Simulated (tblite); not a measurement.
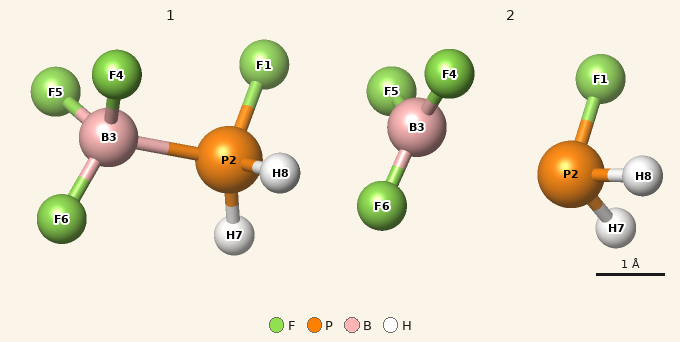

Two geometries of BPH2F4, drawn at one scale. One is the start of a relaxation, the other its converged end. Style: ball-and-stick. Shown at a tilt.

Theory: GFN2-xTB geometry optimisation, gas phase (tblite 0.8.0). 

> Which geometry has the lower energy?

Structure 2 is the relaxed one. The atom that moves furthest after the best rigid fit is H7 (0.63 Å). Largest moves by element: H 0.63 Å, B 0.52 Å, F 0.36 Å, P 0.22 Å. Some distances before and after: P2–B3 1.891 → 2.486 Å, B3–F5 1.458 → 1.315 Å, B3–F4 1.459 → 1.320 Å, B3–F6 1.451 → 1.316 Å. Bonds break, among them: P2–B3 (1.89 → 2.49 Å). Among the angles between lasting bonds that change: H7–P2–H8 111.7° → 94.8°, F1–P2–H7 111.8° → 95.0°, F1–P2–H8 109.5° → 94.7°. After 42 geometry steps the energy has fallen by 119.3 kJ/mol.

Timing: the GFN2-xTB geometry optimisation behind this (8 atoms in its input) needed 0.14 s of wall time on one thread of Intel Xeon Platinum 8375C, with a peak memory of 0.18 GiB. The host was shared, so the time is rough.
